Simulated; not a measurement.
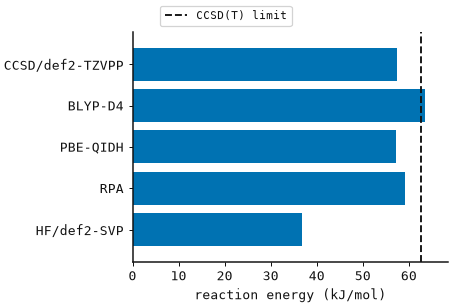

Electronic reaction energy of C₂H₈AlNO₂ (C[N](C)[Al]([OH])[OH]) + H₂ ([H][H]) → AlH₃O₂ ([OH][AlH][OH]) + C₂H₇N (CNC) (SMILES in brackets) at several levels (functionals in def2-TZVPP unless a basis is named), isolated molecules at PBE0-D4 triple-zeta geometries, minima by their frequencies, no zero-point or thermal terms. The line is frozen-core CCSD(T) at the basis limit (MP2 extrapolated from triple and quadruple zeta, plus CCSD(T) less MP2 in a smaller set). PBE-QIDH and RPA hold a correlation term that converges slowly with the basis, so part of the distance to the limit is basis error. No dispersion term is added to PBE-QIDH. The distance of CCSD/def2-TZVPP and HF/def2-SVP to the limit includes basis error.

Which level comes closest to the line (CCSD(T) limit), and which misses most?

Closest BLYP-D4 (63.4 kJ/mol), against 62.6 kJ/mol; farthest HF/def2-SVP (36.8 kJ/mol).

Give the values.

```
          level  kJ/mol  less CCSD(T) limit
CCSD/def2-TZVPP    57.4                −5.2
        BLYP-D4    63.4                 0.9
       PBE-QIDH    57.3                −5.3
            RPA    59.2                −3.4
    HF/def2-SVP    36.8               −25.8
  CCSD(T) limit    62.6                 0.0
```

Caveats: one conformer of each flexible molecule.
